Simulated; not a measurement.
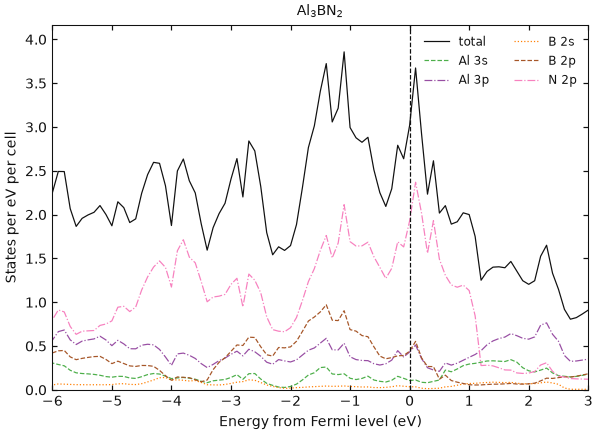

Density of states. Energies are counted from the Fermi level. The partial curves are projected on Löwdin-orthogonalised atomic shells.

Calculation on Al3BN2, space group P6/mmm (No. 191), 6 atoms in the cell.

Computed with an electronic-structure code: DFT PBE, scalar-relativistic, plane waves, PAW, no spin polarisation, 12×12×10 k mesh, 420 eV cutoff.

What is the density of states at the Fermi level?

Answer. It is a metal. The density of states at the Fermi level is about 3 per eV and cell (mean within 0.25 eV), or 0.5 per atom.

Which states dominate at the Fermi level?

Answer. By projected weight, the states within 0.3 eV of the Fermi level are N 2p (65 %), B 2p (15 %) and Al 3p (15 %).

The structure is an invented one, so it need not be a known or stable phase.

The PBE single point behind this (6 atoms in its input) took 86 s of wall time on one thread of Intel Xeon at 2.7 GHz, with a peak memory of 0.48 GiB. The host was shared with other jobs. The program was a development build.
